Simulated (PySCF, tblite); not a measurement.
# BH₆NSi− (doublet): changes of charge, EPR parameters, electronic excitations, NMR shifts, part 3 of 4

tblite 0.8.0 and PySCF 2.14.0. Atoms count from 0. The steps go on from the part before.

### 19 Electronic excitations (BH₆NSi, BN[SiH3]): TDDFT CAM-B3LYP/def2-SVPD

Job settings and geometry (Å):

```
{"job": {"kind": "uv", "xc": "CAM-B3LYP", "basis": "def2-SVPD", "nstates": 6, "ntriplets": 0}, "charge": 0, "multiplicity": 1}
B      1.527595    -0.130707    -0.295124
N      0.420894     0.171313     0.513611
Si    -1.281656     0.027776     0.075489
H      1.342569    -0.531118    -1.422345
H      2.645806     0.012546     0.145168
H      0.625600     0.502447     1.453447
H     -1.951069    -1.012156     0.913464
H     -1.346117    -0.346823    -1.362136
H     -1.976047     1.328941     0.311539
```

With the program's defaults for keys left out, this is: TDDFT CAM-B3LYP/def2-SVPD, vertical, gas phase, core orbitals frozen in the response.

Standard output:

```text
coarse grid: 7496 points
cycle   1  E = -372.4802642209  dE = -7.602e-02  |g| = 3.292e-01  |ddm| = 3.643e+00
cycle   2  E = -372.4823512136  dE = -2.087e-03  |g| = 3.439e-01  |ddm| = 6.672e-01
cycle   3  E = -372.5072541970  dE = -2.490e-02  |g| = 4.638e-02  |ddm| = 3.064e-01
cycle   4  E = -372.5077864219  dE = -5.322e-04  |g| = 1.338e-02  |ddm| = 8.359e-02
cycle   5  E = -372.5078382016  dE = -5.178e-05  |g| = 1.698e-03  |ddm| = 2.582e-02
cycle   6  E = -372.5078392733  dE = -1.072e-06  |g| = 2.967e-04  |ddm| = 3.882e-03
final grid: 66360 points
cycle   7  E = -372.5560799651  dE = -8.420e-06  |g| = 2.482e-03  |ddm| = 2.164e-02
cycle   8  E = -372.5560791878  dE =  7.773e-07  |g| = 3.213e-03  |ddm| = 4.910e-03
cycle   9  E = -372.5560813573  dE = -2.170e-06  |g| = 6.231e-05  |ddm| = 2.404e-03
cycle  10  E = -372.5560813600  dE = -2.622e-09  |g| = 1.688e-05  |ddm| = 2.532e-04
cycle  11  E = -372.5560813601  dE = -1.240e-10  |g| = 4.949e-06  |ddm| = 5.950e-05
converged SCF energy = -372.5560813601

Static polarisability (au): isotropic 51.455, principal 43.500 49.010 61.854

Singlet excitations
state   eV       nm        f      main configurations
  1   6.8741    180.4   0.00002   H-1->L+1 0.95
  2   7.3423    168.9   0.00318   H->L 0.89
  3   7.7302    160.4   0.25849   H->L+1 0.92
  4   8.2686    149.9   0.01074   H-1->L 0.90
  5   8.3468    148.5   0.01512   H->L+2 0.77
  6   8.4859    146.1   0.00846   H->L+3 0.54, H->L+5 0.17, H->L+4 0.12
```

Run time: 12 s. Hardware: 1 thread of AMD EPYC, shared host; peak memory 0.52 GiB.

The orbitals next to the gap, with their largest atomic shares:

| orbital | eV | atoms |
| --- | --- | --- |
| HOMO−3 | -11.93 | Si2 33 %, N1 23 %, H6 18 % |
| HOMO−2 | -11.32 | Si2 38 %, H7 32 %, H8 11 % |
| HOMO−1 | -10.32 | B0 38 %, H4 22 %, H3 19 % |
| HOMO | -9.88 | N1 47 %, Si2 17 %, B0 12 % |
| LUMO | 0.91 | Si2 29 %, B0 27 %, H5 13 % |
| LUMO+1 | 0.96 | B0 50 %, N1 19 %, H3 12 % |
| LUMO+2 | 1.47 | Si2 54 %, H8 13 %, H6 13 % |

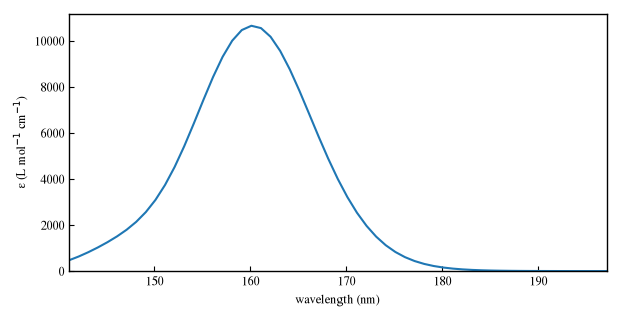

Absorption spectrum: each of the 6 states is a Gaussian band of 0.4 eV half-width at 1/e. Beyond the last state computed it falls off for lack of states.

Further results of this job:

| property | computed |
| --- | --- |
| dipole moment (D) | 1.42 |
| polarisability (Å³) | 7.62 |
| HOMO–LUMO gap (eV) | 10.79 |
| −ε(HOMO) (eV) | 9.88 |

### 20 NMR shifts (BH₆NSi, BN[SiH3]): GIAO PBE0/pcSseg-1

Settings changed since step 19:

```diff
@@ -1,2 +1,2 @@
-{"job": {"kind": "uv", "xc": "CAM-B3LYP", "basis": "def2-SVPD", "nstates": 6, "ntriplets": 0}, "charge": 0, "multiplicity": 1}
+{"job": {"kind": "nmr", "xc": "PBE0", "basis": "pcSseg-1", "pop": false}, "charge": 0, "multiplicity": 1}
 B      1.527595    -0.130707    -0.295124
```

Level: GIAO PBE0/pcSseg-1 NMR shielding, non-relativistic, gas phase.

Standard output:

```text
coarse grid: 7496 points
cycle   1  E = -372.4507827779  dE = -7.336e-02  |g| = 3.329e-01  |ddm| = 2.444e+00
cycle   2  E = -372.4364527776  dE =  1.433e-02  |g| = 4.313e-01  |ddm| = 5.357e-01
cycle   3  E = -372.4760864974  dE = -3.963e-02  |g| = 6.122e-02  |ddm| = 3.031e-01
cycle   4  E = -372.4769714716  dE = -8.850e-04  |g| = 1.467e-02  |ddm| = 5.696e-02
cycle   5  E = -372.4770312994  dE = -5.983e-05  |g| = 1.827e-03  |ddm| = 1.451e-02
cycle   6  E = -372.4770323646  dE = -1.065e-06  |g| = 2.338e-04  |ddm| = 2.617e-03
final grid: 66360 points
cycle   7  E = -372.4905671151  dE = -1.104e-05  |g| = 5.427e-03  |ddm| = 1.112e-02
cycle   8  E = -372.4905595433  dE =  7.572e-06  |g| = 8.138e-03  |ddm| = 8.601e-03
cycle   9  E = -372.4905736046  dE = -1.406e-05  |g| = 5.927e-04  |ddm| = 5.015e-03
cycle  10  E = -372.4905737023  dE = -9.763e-08  |g| = 1.022e-04  |ddm| = 5.491e-04
cycle  11  E = -372.4905737049  dE = -2.654e-09  |g| = 1.642e-05  |ddm| = 9.673e-05
cycle  12  E = -372.4905737050  dE = -5.326e-11  |g| = 4.060e-06  |ddm| = 2.066e-05
converged SCF energy = -372.4905737050

GIAO shielding tensors (ppm)
atom      isotropic    diamagn.    paramagn.     s11        s22        s33       span
  0 B       55.526     195.971    -140.445     20.157     31.656    114.766     94.609
  1 N      143.037     322.835    -179.798     24.217    162.088    242.806    218.589
  2 Si     391.804     878.757    -486.952    344.255    372.343    458.815    114.560
  3 H       26.105      30.348      -4.244     23.805     26.267     28.242      4.438
  4 H       26.096      29.154      -3.058     24.385     26.141     27.762      3.377
  5 H       26.992      31.047      -4.056     21.983     26.443     32.549     10.566
  6 H       26.471      28.355      -1.884     23.411     24.833     31.168      7.757
  7 H       26.488      29.028      -2.540     23.909     25.438     30.118      6.209
  8 H       26.475      28.358      -1.883     23.448     24.890     31.087      7.639
```

Run time: 9.3 s. Hardware: 1 thread of AMD EPYC, shared host; peak memory 0.44 GiB.

No reference compound was run at this level, so shieldings alone are listed. Atoms listed in one row are averaged.

| atoms | environment | σ (ppm) |
| --- | --- | --- |
| H3, H4 | hydrogen on a boron bonded to N | 26.10 |
| H6, H7, H8 | hydrogen on a silicon bonded to N | 26.48 |
| H5 | hydrogen on a nitrogen bonded to B, Si | 26.99 |
| B0 | boron bonded to N, 2 H | 55.5 |
| N1 | nitrogen bonded to B, Si, H | 143.0 |
| Si2 | silicon bonded to N, 3 H | 391.8 |

### 21 Spectra of the species

Job settings and geometry (Å):

```
{"job": {"kind": "rx", "dirs": [1], "geom": {"xc": "PBE0", "basis": "ma-def2-SVP", "d3": "d3bj", "grid": 1}, "hess": 1, "level": {"xc": "B3LYP", "basis": "ma-def2-TZVP", "d3": "d3bj", "solvents": ["water"]}, "spectra": true}, "charge": -1, "multiplicity": 2}
B      1.611993    -0.094722    -0.342936
N      0.537487     0.225092     0.474341
Si    -1.331583    -0.167152     0.332277
H      1.427145    -0.623720    -1.428261
H      2.766795     0.133693     0.008304
H      0.768558     0.626482     1.382362
H     -2.718029    -0.891821     0.586082
H     -1.257566    -0.451992    -1.155039
H     -1.826085     1.256358     0.528551
```

Standard output:

```text
epr [BH2-]N[SiH3] -1: UKS B3LYP, pcH-1 on B H N Si, non-relativistic, mean-field spin-orbit, GIAO
uv BN[SiH3] +0: TDDFT CAM-B3LYP/def2-SVPD, vertical, gas phase, core orbitals frozen in the response
nmr BN[SiH3] +0: GIAO PBE0/pcSseg-1 NMR shielding, non-relativistic, gas phase
```

It took 55 s on 1 thread of AMD EPYC, shared host; peak memory 0.44 GiB.

This step only lists the spectra that were run on the species above.

### 22 Single point (BH6NSi− (doublet)): M06/ma-def2-TZVP

Geometry: PBE0-D3(BJ)/ma-def2-SVP.

Job settings and geometry (Å):

```
{"job": {"kind": "sp", "xc": "M06", "basis": "ma-def2-TZVP", "grid": 3, "scf": {"guess": "huckel"}}, "charge": -1, "multiplicity": 2}
B      1.611993    -0.094722    -0.342936
N      0.537487     0.225092     0.474341
Si    -1.331583    -0.167152     0.332277
H      1.427145    -0.623720    -1.428261
H      2.766795     0.133693     0.008304
H      0.768558     0.626482     1.382362
H     -2.718029    -0.891821     0.586082
H     -1.257566    -0.451992    -1.155039
H     -1.826085     1.256358     0.528551
```

Standard output:

```text
final grid: 105976 points
cycle   1  E = -372.3809103320  dE = -6.341e-01  |g| = 6.604e-01  |ddm| = 1.990e+00
cycle   2  E = -372.2137903296  dE =  1.671e-01  |g| = 7.412e-01  |ddm| = 7.855e+00
cycle   3  E = -372.6481246244  dE = -4.343e-01  |g| = 2.369e-01  |ddm| = 8.014e+00
cycle   4  E = -372.6751935710  dE = -2.707e-02  |g| = 7.580e-02  |ddm| = 9.801e-01
cycle   5  E = -372.6781601495  dE = -2.967e-03  |g| = 2.308e-02  |ddm| = 8.546e-01
cycle   6  E = -372.6784756018  dE = -3.155e-04  |g| = 1.088e-02  |ddm| = 3.528e-01
cycle   7  E = -372.6785527775  dE = -7.718e-05  |g| = 2.824e-03  |ddm| = 1.077e-01
cycle   8  E = -372.6785609352  dE = -8.158e-06  |g| = 9.962e-04  |ddm| = 4.086e-02
cycle   9  E = -372.6785627626  dE = -1.827e-06  |g| = 4.181e-04  |ddm| = 1.641e-02
cycle  10  E = -372.6785630836  dE = -3.209e-07  |g| = 1.775e-04  |ddm| = 1.235e-02
cycle  11  E = -372.6785631492  dE = -6.568e-08  |g| = 5.125e-05  |ddm| = 5.370e-03
cycle  12  E = -372.6785631553  dE = -6.015e-09  |g| = 3.163e-05  |ddm| = 9.173e-04
converged SCF energy = -372.6785631553
```

It took 48 s on 1 thread of AMD EPYC, shared host; peak memory 0.58 GiB.

### 23 Single point (BH₆NSi): M06/ma-def2-TZVP

Geometry: PBE0-D3(BJ)/ma-def2-SVP, that of another charge or spin state.

Settings changed since step 22:

```diff
@@ -1,2 +1,2 @@
-{"job": {"kind": "sp", "xc": "M06", "basis": "ma-def2-TZVP", "grid": 3, "scf": {"guess": "huckel"}}, "charge": -1, "multiplicity": 2}
+{"job": {"kind": "sp", "xc": "M06", "basis": "ma-def2-TZVP", "grid": 3, "scf": {"guess": "huckel"}}, "charge": 0, "multiplicity": 1}
 B      1.611993    -0.094722    -0.342936
```

Standard output:

```text
final grid: 105976 points
cycle   1  E = -372.3447021639  dE = -6.862e-01  |g| = 1.007e+00  |ddm| = 2.500e+00
cycle   2  E = -372.3678260267  dE = -2.312e-02  |g| = 9.913e-01  |ddm| = 2.014e+00
cycle   3  E = -372.6389420679  dE = -2.711e-01  |g| = 3.240e-01  |ddm| = 1.038e+00
cycle   4  E = -372.6598921026  dE = -2.095e-02  |g| = 5.967e-02  |ddm| = 1.925e-01
cycle   5  E = -372.6605267809  dE = -6.347e-04  |g| = 1.787e-02  |ddm| = 7.549e-02
cycle   6  E = -372.6605965991  dE = -6.982e-05  |g| = 7.442e-03  |ddm| = 2.247e-02
cycle   7  E = -372.6606112081  dE = -1.461e-05  |g| = 1.057e-03  |ddm| = 8.048e-03
cycle   8  E = -372.6606114625  dE = -2.545e-07  |g| = 2.008e-04  |ddm| = 1.451e-03
cycle   9  E = -372.6606114748  dE = -1.223e-08  |g| = 5.124e-05  |ddm| = 3.517e-04
cycle  10  E = -372.6606114757  dE = -9.202e-10  |g| = 7.687e-06  |ddm| = 9.544e-05
converged SCF energy = -372.6606114757
```

It took 23 s on 1 thread of AMD EPYC, shared host; peak memory 0.56 GiB.

### 24 Single point (BH₆NSi− (doublet)): M06/ma-def2-TZVP

Geometry: PBE0-D3(BJ)/ma-def2-SVP, that of another charge or spin state.

Job settings and geometry (Å):

```
{"job": {"kind": "sp", "xc": "M06", "basis": "ma-def2-TZVP", "grid": 3, "scf": {"guess": "huckel"}}, "charge": -1, "multiplicity": 2}
B      1.527595    -0.130707    -0.295124
N      0.420894     0.171313     0.513611
Si    -1.281656     0.027776     0.075489
H      1.342569    -0.531118    -1.422345
H      2.645806     0.012546     0.145168
H      0.625600     0.502447     1.453447
H     -1.951069    -1.012156     0.913464
H     -1.346117    -0.346823    -1.362136
H     -1.976047     1.328941     0.311539
```

Standard output:

```text
final grid: 105976 points
cycle   1  E = -372.4411027220  dE = -6.151e-01  |g| = 6.028e-01  |ddm| = 1.628e+00
cycle   2  E = -372.3420513887  dE =  9.905e-02  |g| = 7.102e-01  |ddm| = 3.252e+01
cycle   3  E = -372.6855953463  dE = -3.435e-01  |g| = 1.751e-01  |ddm| = 3.904e+01
cycle   4  E = -372.6978371114  dE = -1.224e-02  |g| = 8.844e-02  |ddm| = 9.561e+00
cycle   5  E = -372.7025457225  dE = -4.709e-03  |g| = 2.140e-02  |ddm| = 8.476e+00
cycle   6  E = -372.7029777015  dE = -4.320e-04  |g| = 1.039e-02  |ddm| = 3.952e+00
cycle   7  E = -372.7031176204  dE = -1.399e-04  |g| = 4.704e-03  |ddm| = 2.112e+00
cycle   8  E = -372.7031838766  dE = -6.626e-05  |g| = 2.949e-03  |ddm| = 2.297e+00
cycle   9  E = -372.7032255717  dE = -4.170e-05  |g| = 2.781e-03  |ddm| = 2.150e+00
cycle  10  E = -372.7032428420  dE = -1.727e-05  |g| = 2.908e-03  |ddm| = 9.054e-01
cycle  11  E = -372.7032169106  dE =  2.593e-05  |g| = 2.653e-03  |ddm| = 1.150e+00
cycle  12  E = -372.7008800960  dE =  2.337e-03  |g| = 2.553e-02  |ddm| = 1.345e+01
cycle  13  E = -372.7030781410  dE = -2.198e-03  |g| = 5.567e-03  |ddm| = 9.306e+00
cycle  14  E = -372.7029628494  dE =  1.153e-04  |g| = 8.074e-03  |ddm| = 1.973e+00
cycle  15  E = -372.7031467325  dE = -1.839e-04  |g| = 3.549e-03  |ddm| = 3.404e+00
cycle  16  E = -372.7031754638  dE = -2.873e-05  |g| = 2.807e-03  |ddm| = 9.618e-01
cycle  17  E = -372.7031578394  dE =  1.762e-05  |g| = 3.468e-03  |ddm| = 9.072e-01
cycle  18  E = -372.7031900192  dE = -3.218e-05  |g| = 2.829e-03  |ddm| = 1.272e+00
cycle  19  E = -372.7032188654  dE = -2.885e-05  |g| = 2.788e-03  |ddm| = 1.333e+00
cycle  20  E = -372.7031711781  dE =  4.769e-05  |g| = 3.098e-03  |ddm| = 2.266e+00
cycle  21  E = -372.7027446298  dE =  4.265e-04  |g| = 1.211e-02  |ddm| = 5.964e+00
cycle  22  E = -372.7029682857  dE = -2.237e-04  |g| = 8.185e-03  |ddm| = 1.717e+00
cycle  23  E = -372.7028670345  dE =  1.013e-04  |g| = 1.023e-02  |ddm| = 7.720e-01
cycle  24  E = -372.7029630175  dE = -9.598e-05  |g| = 8.486e-03  |ddm| = 1.227e+00
cycle  25  E = -372.7029508190  dE =  1.220e-05  |g| = 8.878e-03  |ddm| = 5.331e-01
cycle  26  E = -372.7031707875  dE = -2.200e-04  |g| = 3.119e-03  |ddm| = 3.775e+00
cycle  27  E = -372.7031903387  dE = -1.955e-05  |g| = 3.131e-03  |ddm| = 1.022e+00
cycle  28  E = -372.7032440588  dE = -5.372e-05  |g| = 3.537e-03  |ddm| = 3.047e+00
cycle  29  E = -372.6333344356  dE =  6.991e-02  |g| = 1.378e-01  |ddm| = 7.202e+01
cycle  30  E = -372.5462845884  dE =  8.705e-02  |g| = 2.292e-01  |ddm| = 6.757e+01
cycle  31  E = -372.6491737874  dE = -1.029e-01  |g| = 1.200e-01  |ddm| = 7.717e+01
cycle  32  E = -372.6521878478  dE = -3.014e-03  |g| = 1.168e-01  |ddm| = 2.859e+00
cycle  33  E = -372.6244720721  dE =  2.772e-02  |g| = 1.468e-01  |ddm| = 2.459e+01
cycle  34  E = -372.5470888966  dE =  7.738e-02  |g| = 2.281e-01  |ddm| = 6.125e+01
cycle  35  E = -372.6808738386  dE = -1.338e-01  |g| = 8.194e-02  |ddm| = 9.861e+01
cycle  36  E = -372.7032762701  dE = -2.240e-02  |g| = 3.200e-03  |ddm| = 3.845e+01
cycle  37  E = -372.7033016580  dE = -2.539e-05  |g| = 2.784e-03  |ddm| = 1.239e+00
cycle  38  E = -372.7033155322  dE = -1.387e-05  |g| = 2.381e-03  |ddm| = 7.057e-01
cycle  39  E = -372.7033415536  dE = -2.602e-05  |g| = 1.046e-03  |ddm| = 1.908e+00
cycle  40  E = -372.7033430223  dE = -1.469e-06  |g| = 6.210e-04  |ddm| = 3.648e-01
cycle  41  E = -372.7033443260  dE = -1.304e-06  |g| = 4.260e-04  |ddm| = 3.146e-01
cycle  42  E = -372.7033448575  dE = -5.316e-07  |g| = 2.791e-04  |ddm| = 2.257e-01
cycle  43  E = -372.7033450588  dE = -2.013e-07  |g| = 1.527e-04  |ddm| = 1.771e-01
cycle  44  E = -372.7033450812  dE = -2.235e-08  |g| = 1.101e-04  |ddm| = 6.476e-02
cycle  45  E = -372.7033450962  dE = -1.506e-08  |g| = 6.196e-05  |ddm| = 2.153e-02
cycle  46  E = -372.7033451059  dE = -9.687e-09  |g| = 3.454e-05  |ddm| = 5.736e-02
converged SCF energy = -372.7033451059
```

Wall time 2.6 min (1 thread of AMD EPYC, shared host); peak memory 0.58 GiB.

### 25 Single point (BH6NSi, BN[SiH3]): M06/ma-def2-TZVP

Geometry: PBE0-D3(BJ)/ma-def2-SVP.

Settings changed since step 24:

```diff
@@ -1,2 +1,2 @@
-{"job": {"kind": "sp", "xc": "M06", "basis": "ma-def2-TZVP", "grid": 3, "scf": {"guess": "huckel"}}, "charge": -1, "multiplicity": 2}
+{"job": {"kind": "sp", "xc": "M06", "basis": "ma-def2-TZVP", "grid": 3, "scf": {"guess": "huckel"}}, "charge": 0, "multiplicity": 1}
 B      1.527595    -0.130707    -0.295124
```

Standard output:

```text
final grid: 105976 points
cycle   1  E = -372.4660094834  dE = -7.203e-01  |g| = 9.338e-01  |ddm| = 2.414e+00
cycle   2  E = -372.5262141407  dE = -6.020e-02  |g| = 8.456e-01  |ddm| = 1.776e+00
cycle   3  E = -372.7176375887  dE = -1.914e-01  |g| = 1.810e-01  |ddm| = 8.312e-01
cycle   4  E = -372.7232660350  dE = -5.628e-03  |g| = 6.014e-02  |ddm| = 1.141e-01
cycle   5  E = -372.7239211068  dE = -6.551e-04  |g| = 1.776e-02  |ddm| = 5.670e-02
cycle   6  E = -372.7239900921  dE = -6.899e-05  |g| = 5.348e-03  |ddm| = 1.688e-02
cycle   7  E = -372.7239970835  dE = -6.991e-06  |g| = 8.181e-04  |ddm| = 5.300e-03
cycle   8  E = -372.7239972209  dE = -1.373e-07  |g| = 1.449e-04  |ddm| = 9.793e-04
cycle   9  E = -372.7239972263  dE = -5.424e-09  |g| = 3.388e-05  |ddm| = 2.275e-04
converged SCF energy = -372.7239972263
```

Wall time 20 s (1 thread of AMD EPYC, shared host); peak memory 0.56 GiB.

### 26 Single point (BH6NSi− (doublet)): M06/ma-def2-TZVP in acetonitrile

Geometry: PBE0-D3(BJ)/ma-def2-SVP.

Job settings and geometry (Å):

```
{"job": {"kind": "sp", "xc": "M06", "basis": "ma-def2-TZVP", "grid": 3, "solvent": "acetonitrile", "scf": {"guess": "huckel"}}, "charge": -1, "multiplicity": 2}
B      1.611993    -0.094722    -0.342936
N      0.537487     0.225092     0.474341
Si    -1.331583    -0.167152     0.332277
H      1.427145    -0.623720    -1.428261
H      2.766795     0.133693     0.008304
H      0.768558     0.626482     1.382362
H     -2.718029    -0.891821     0.586082
H     -1.257566    -0.451992    -1.155039
H     -1.826085     1.256358     0.528551
```

Standard output:

```text
final grid: 105976 points
cycle   1  E = -372.5229673507  dE = -6.752e-01  |g| = 5.972e-01  |ddm| = 1.816e+00
cycle   2  E = -372.4714425416  dE =  5.152e-02  |g| = 5.863e-01  |ddm| = 7.865e+00
cycle   3  E = -372.7420581485  dE = -2.706e-01  |g| = 1.572e-01  |ddm| = 7.688e+00
cycle   4  E = -372.7532743837  dE = -1.122e-02  |g| = 5.684e-02  |ddm| = 2.873e-01
cycle   5  E = -372.7557367700  dE = -2.462e-03  |g| = 1.891e-02  |ddm| = 3.178e-01
cycle   6  E = -372.7561759477  dE = -4.392e-04  |g| = 6.742e-03  |ddm| = 1.748e-01
cycle   7  E = -372.7562651022  dE = -8.915e-05  |g| = 3.784e-03  |ddm| = 6.513e-02
cycle   8  E = -372.7562941144  dE = -2.901e-05  |g| = 1.438e-03  |ddm| = 3.752e-02
cycle   9  E = -372.7562980538  dE = -3.939e-06  |g| = 4.382e-04  |ddm| = 1.403e-02
cycle  10  E = -372.7562985303  dE = -4.765e-07  |g| = 1.506e-04  |ddm| = 4.846e-03
cycle  11  E = -372.7562985702  dE = -3.984e-08  |g| = 6.500e-05  |ddm| = 9.013e-04
cycle  12  E = -372.7562985747  dE = -4.539e-09  |g| = 1.798e-05  |ddm| = 4.038e-04
converged SCF energy = -372.7562985747
```

Wall time 43 s (1 thread of AMD EPYC, shared host); peak memory 0.6 GiB.

### 27 Single point (BH6NSi, BN[SiH3]): M06/ma-def2-TZVP in acetonitrile

Geometry: PBE0-D3(BJ)/ma-def2-SVP.

Job settings and geometry (Å):

```
{"job": {"kind": "sp", "xc": "M06", "basis": "ma-def2-TZVP", "grid": 3, "solvent": "acetonitrile", "scf": {"guess": "huckel"}}, "charge": 0, "multiplicity": 1}
B      1.527595    -0.130707    -0.295124
N      0.420894     0.171313     0.513611
Si    -1.281656     0.027776     0.075489
H      1.342569    -0.531118    -1.422345
H      2.645806     0.012546     0.145168
H      0.625600     0.502447     1.453447
H     -1.951069    -1.012156     0.913464
H     -1.346117    -0.346823    -1.362136
H     -1.976047     1.328941     0.311539
```

Standard output:

```text
final grid: 105976 points
cycle   1  E = -372.5041589149  dE = -7.388e-01  |g| = 8.814e-01  |ddm| = 2.355e+00
cycle   2  E = -372.5797068555  dE = -7.555e-02  |g| = 7.428e-01  |ddm| = 1.588e+00
cycle   3  E = -372.7238185747  dE = -1.441e-01  |g| = 1.317e-01  |ddm| = 6.512e-01
cycle   4  E = -372.7265157474  dE = -2.697e-03  |g| = 5.834e-02  |ddm| = 9.096e-02
cycle   5  E = -372.7271609342  dE = -6.452e-04  |g| = 1.323e-02  |ddm| = 4.358e-02
cycle   6  E = -372.7271956786  dE = -3.474e-05  |g| = 4.154e-03  |ddm| = 1.173e-02
cycle   7  E = -372.7271997572  dE = -4.079e-06  |g| = 6.082e-04  |ddm| = 3.866e-03
cycle   8  E = -372.7271998263  dE = -6.911e-08  |g| = 6.884e-05  |ddm| = 6.994e-04
cycle   9  E = -372.7271998275  dE = -1.199e-09  |g| = 1.725e-05  |ddm| = 1.356e-04
converged SCF energy = -372.7271998275
```

Run time: 19 s. Hardware: 1 thread of AMD EPYC, shared host; peak memory 0.57 GiB.

### 28 Single point (BH6NSi (triplet)): M06/ma-def2-TZVP

Geometry: PBE0-D3(BJ)/ma-def2-SVP, that of another charge or spin state.

Job settings and geometry (Å):

```
{"job": {"kind": "sp", "xc": "M06", "basis": "ma-def2-TZVP", "grid": 3, "scf": {"guess": "huckel"}}, "charge": 0, "multiplicity": 3}
B      1.611993    -0.094722    -0.342936
N      0.537487     0.225092     0.474341
Si    -1.331583    -0.167152     0.332277
H      1.427145    -0.623720    -1.428261
H      2.766795     0.133693     0.008304
H      0.768558     0.626482     1.382362
H     -2.718029    -0.891821     0.586082
H     -1.257566    -0.451992    -1.155039
H     -1.826085     1.256358     0.528551
```

Standard output:

```text
final grid: 105976 points
cycle   1  E = -371.5419187610  dE = -2.318e-01  |g| = 1.274e+00  |ddm| = 2.141e+00
cycle   2  E = -367.0873330618  dE =  4.455e+00  |g| = 2.290e+00  |ddm| = 8.680e+00
cycle   3  E = -372.2922912306  dE = -5.205e+00  |g| = 5.124e-01  |ddm| = 8.636e+00
cycle   4  E = -372.3053495345  dE = -1.306e-02  |g| = 4.556e-01  |ddm| = 1.088e+00
cycle   5  E = -372.4232530290  dE = -1.179e-01  |g| = 2.950e-01  |ddm| = 9.781e-01
cycle   6  E = -372.4920298945  dE = -6.878e-02  |g| = 1.231e-01  |ddm| = 5.014e-01
cycle   7  E = -372.5082436108  dE = -1.621e-02  |g| = 5.062e-02  |ddm| = 2.464e-01
cycle   8  E = -372.5109507591  dE = -2.707e-03  |g| = 2.616e-02  |ddm| = 9.673e-02
cycle   9  E = -372.5122549883  dE = -1.304e-03  |g| = 8.777e-03  |ddm| = 8.658e-02
cycle  10  E = -372.5124532448  dE = -1.983e-04  |g| = 4.454e-03  |ddm| = 3.014e-02
cycle  11  E = -372.5124968131  dE = -4.357e-05  |g| = 2.752e-03  |ddm| = 1.484e-02
cycle  12  E = -372.5125136986  dE = -1.689e-05  |g| = 1.127e-03  |ddm| = 9.063e-03
cycle  13  E = -372.5125164672  dE = -2.769e-06  |g| = 4.818e-04  |ddm| = 4.827e-03
cycle  14  E = -372.5125168185  dE = -3.513e-07  |g| = 1.319e-04  |ddm| = 1.765e-03
cycle  15  E = -372.5125168489  dE = -3.034e-08  |g| = 1.222e-04  |ddm| = 5.266e-04
cycle  16  E = -372.5125168635  dE = -1.462e-08  |g| = 3.866e-05  |ddm| = 4.129e-04
cycle  17  E = -372.5125168667  dE = -3.221e-09  |g| = 2.305e-05  |ddm| = 1.922e-04
converged SCF energy = -372.5125168667
```

Run time: 60 s. Hardware: 1 thread of AMD EPYC, shared host; peak memory 0.58 GiB.

(Part 3 of 4 ends here.)
